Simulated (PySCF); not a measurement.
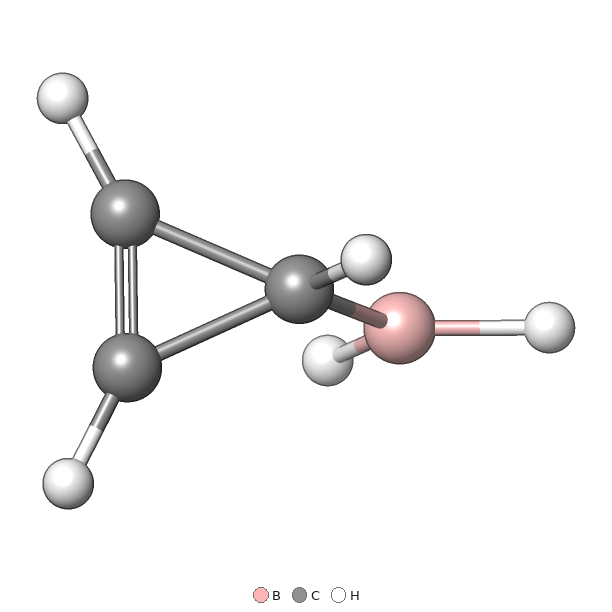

The computed structure is the end point of a PBE0-D3(BJ)/def2-SVP optimisation. No frequency run is at hand to confirm it as a minimum. Level of theory: CAM-B3LYP/def2-SVPD in dimethylsulfoxide (IEF-PCM) (PySCF 2.14.0). Excitations: vertical, linear response.

Predict the main results.

The species is C₃H₅B (`BC1C=C1`).
- dipole moment: 1.93 D
- HOMO energy (Kohn–Sham orbital): −8.60 eV
- LUMO energy (Kohn–Sham orbital): −0.22 eV
- HOMO–LUMO gap: 8.38 eV
- mean static polarisability: 63.5 bohr³
- lowest vertical singlet excitation: 4.56 eV
- its oscillator strength: 0.009
- brightest of the 6 lowest singlets: 7.13 eV
- its oscillator strength: 0.16

Time and hardware: the TDDFT CAM-B3LYP/def2-SVPD run behind this (9 atoms in its input) took 5.5 s on one thread of Intel Xeon Platinum 8488C, with a peak memory of 0.57 GiB. The host was shared, so the time is rough.
